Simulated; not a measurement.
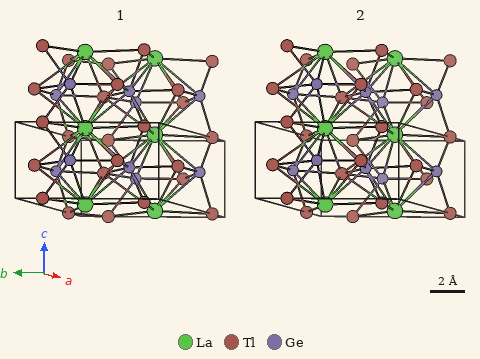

Two geometries of crystalline La$_{2}$Tl$_{6}$Ge$_{3}$ (a generated structure, set up in P-62m), drawn at one scale. One is the start of a relaxation, the other its converged end. Style: ball-and-stick. Shown: the cell of the calculation, reduced to other axes, repeated 1 × 1 × 2 with one cell outlined, from a free direction. Lengths and directions refer to the drawn axes.

Computed with DFT, PAW plane waves, PBE. (plane-wave cutoff 420 eV; k-point mesh 6 × 6 × 6; occupations cold; smearing width 0.0349 eV; no spin polarisation; atoms relaxed in a fixed cell; at most 80 steps)

Question: Which geometry has the lower energy?

Answer: Structure 2 is the relaxed one. The start is a swapped structure. The largest moves, 0.41 Å, are those of Ge atoms. By element the largest moves are Ge 0.41 Å, Tl 0.27 Å. La stays in place. The cell doesn't change. Some distances before and after: Tl–Tl 2.824 → 3.288 Å, Ge–Tl 2.960 → 3.218 Å, La–Tl 3.645 → 3.453 Å, Ge–Tl 2.837 → 2.648 Å. Bond angles that change, for instance: La–Tl–La 85.8° → 91.9°, Ge–Tl–Ge 109.0° → 104.5°. The space group stays P-62m (No. 189). The energy falls by 98.4 meV per atom in 5 accepted moves (6 points after the start). Largest force component: 1.8 eV/Å at the start, 0.0014 eV/Å at the end. 1 step only repeated the SCF at the same geometry. The run took 2.8 min on 2 threads of Intel(R) Xeon(R) 6975P-C (Granite Rapids), with other jobs on the host, peak memory 0.98 GiB.
